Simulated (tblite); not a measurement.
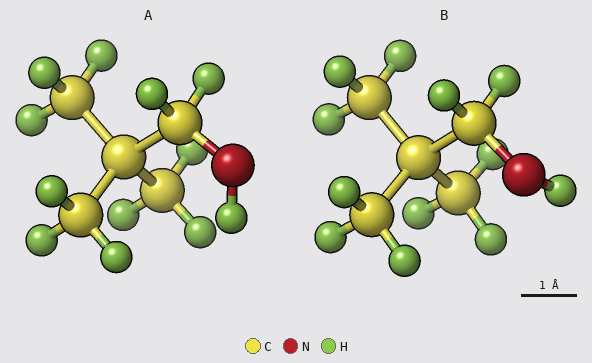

Two geometries of C$_{5}$H$_{12}$N (multiplicity 2), drawn at one scale. One is the start of a relaxation, the other its converged end. Style: ball-and-stick. Shown at a tilt.

These are results of GFN2-xTB geometry optimisation, gas phase (tblite 0.8.0), not measurements. 

Question: Which of the two is the end point?

Answer: Structure A is the relaxed one. The largest move after the best rigid fit is that of an H atom, 0.86 Å. Largest moves by element: H 0.86 Å, N 0.21 Å, C 0.09 Å. Near-neighbour distances that change, for instance: C–N 1.451 → 1.390 Å, C–C 1.557 → 1.531 Å, C–H 1.107 → 1.088 Å, H–N 1.032 → 1.017 Å. Bond angles that change, for instance: C–C–N 114.2° → 120.3°, C–N–H 108.4° → 112.9°, N–C–H 109.9° → 106.6°. Groups turn about C–N by about 70°. The energy falls by 3.62 kcal/mol in 104 geometry steps.

Timing: the GFN2-xTB geometry optimisation behind this (18 atoms in its input) took 0.55 s on one thread of Arm Neoverse V1, with a peak memory of 0.18 GiB. The host was shared with other jobs.
